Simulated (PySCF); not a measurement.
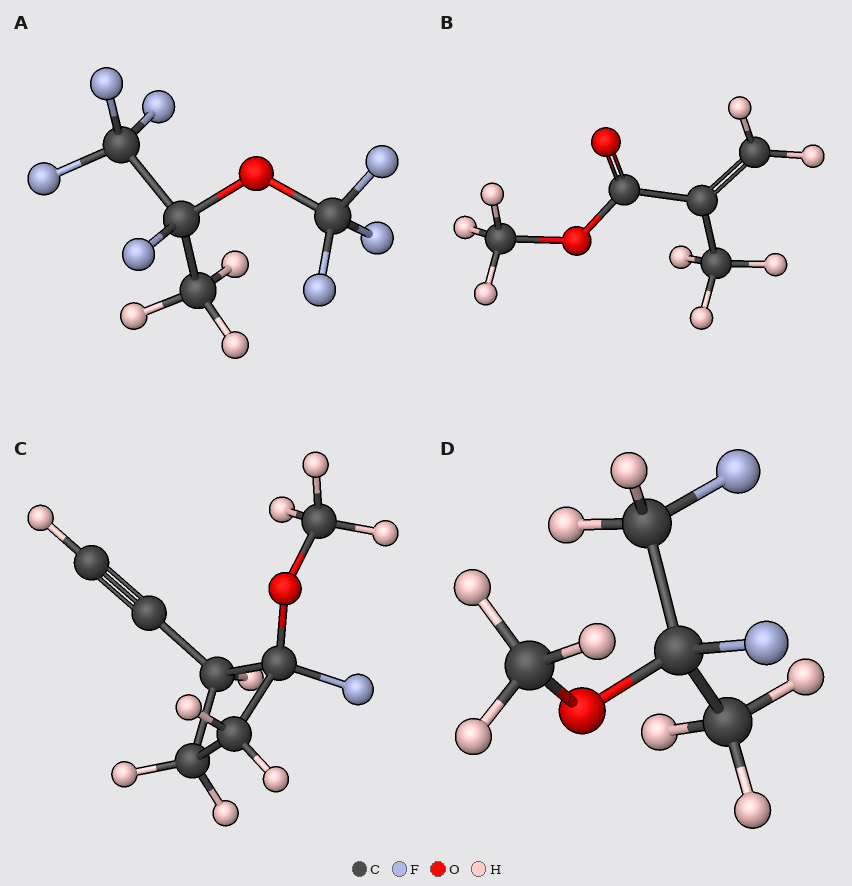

The picture comes from a calculation with PySCF.

Match each picture to its SMILES.
(1) C#C[C@@H]1CC[C@]1(F)OC
(2) CO[C@](C)(F)CF
(3) C[C@@](F)(OC(F)(F)F)C(F)(F)F
(4) C=C(C)C(=O)OC

A is (3), B is (4), C is (1), D is (2).

Time and hardware: 4 timed runs behind this (inputs of 15 to 18 atoms) took 71 s to 7.4 min of wall time each, on one thread (processor not recorded).
